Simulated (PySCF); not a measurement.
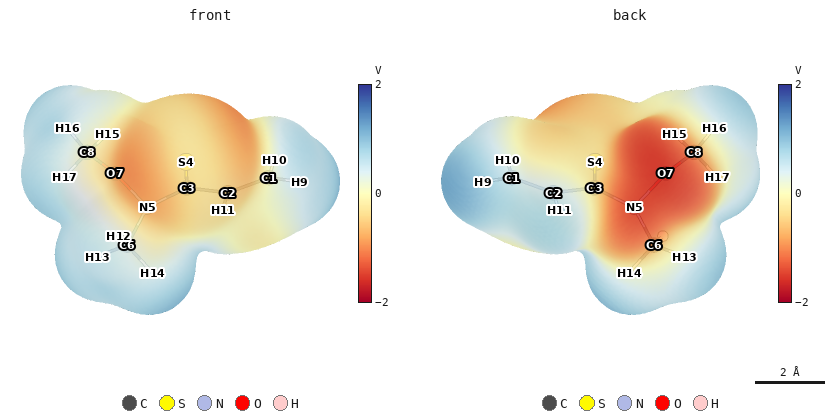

Figure. C5H9NOS. The molecular electrostatic potential painted on the density surface at 0.002 e/bohr³, seen from the front and from behind; red is negative and blue positive.

Geometry: GFN2-xTB.

Theory: PySCF 2.14.0, PBE/pcSseg-1, SCF density, in a tetrahydrofuran solvent model, non-relativistic.

```xyz
17

C     2.4144   -0.9624   -0.7331
C     1.2266   -0.4359   -0.4320
C     0.9977    0.4636    0.6732
S     2.1906    0.9717    1.6803
N    -0.3574    0.8743    0.7969
C    -0.9995    0.4569    2.0242
O    -0.5242    2.2435    0.4863
C    -0.1490    3.2151    1.4440
H     2.5453   -1.6256   -1.5699
H     3.2884   -0.7351   -0.1439
H     0.3469   -0.6566   -1.0202
H    -0.4677    0.7871    2.9265
H    -2.0155    0.8472    2.0250
H    -1.0344   -0.6316    2.0162
H     0.9164    3.1654    1.6897
H    -0.3590    4.1617    0.9504
H    -0.7439    3.1403    2.3590
```

Q: Which sites attract a positive test charge, and which a negative one?

A: A positive charge is drawn to the negative regions and a negative charge to the positive ones. The most negative region (about −1.6 V, or −37 kcal/mol for a unit charge) lies over O7, the most positive (about +1.2 V, or +28 kcal/mol for a unit charge) over H9. O7 is a likely acceptor of a hydrogen bond.

The PBE/pcSseg-1 NMR shielding run behind this (17 atoms in its input) took 79 s on one thread of Intel Xeon Platinum 8259CL, with a peak memory of 0.81 GiB. The host was shared, so the time is rough.
